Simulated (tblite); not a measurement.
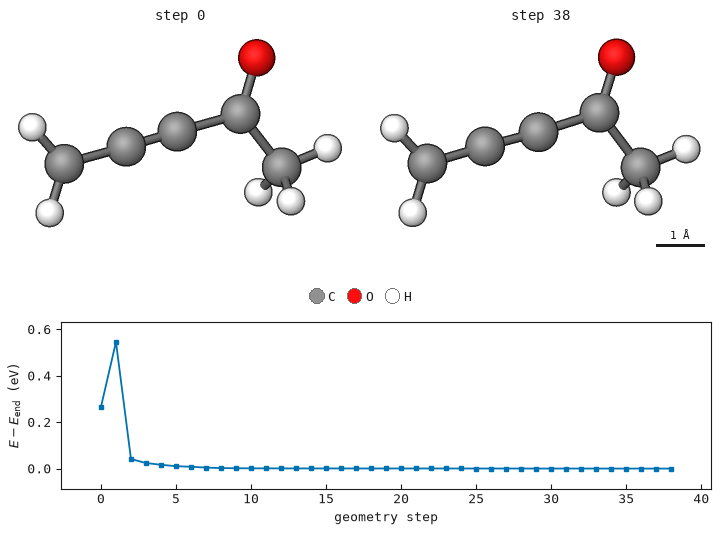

First and last geometry of a relaxation of C₅H₅O (multiplicity 2), with the history of the run. A ball-and-stick model, seen at a tilt.

Level of theory: GFN2-xTB geometry optimisation, gas phase (tblite). 

**Read the history and describe the run.**

It converged. The largest moves after the best rigid fit, 0.068 Å, are those of C and H atoms. Largest moves by element: H 0.068 Å, C 0.068 Å, O 0.015 Å. Some distances before and after: C–C 1.428 → 1.340 Å, C–C 1.187 → 1.231 Å, C–C 1.456 → 1.420 Å, C–C 1.496 → 1.512 Å. Among the angles between lasting bonds that change: C–C–O 120.1° → 122.8°, C–C–C 116.4° → 113.7°. The energy falls by 0.266 eV in 38 geometry steps.

The GFN2-xTB geometry optimisation behind this (11 atoms in its input) took 0.14 s of wall time on one thread of Arm Neoverse V1, with a peak memory of 0.18 GiB. The host was shared with other jobs, which can slow a run.
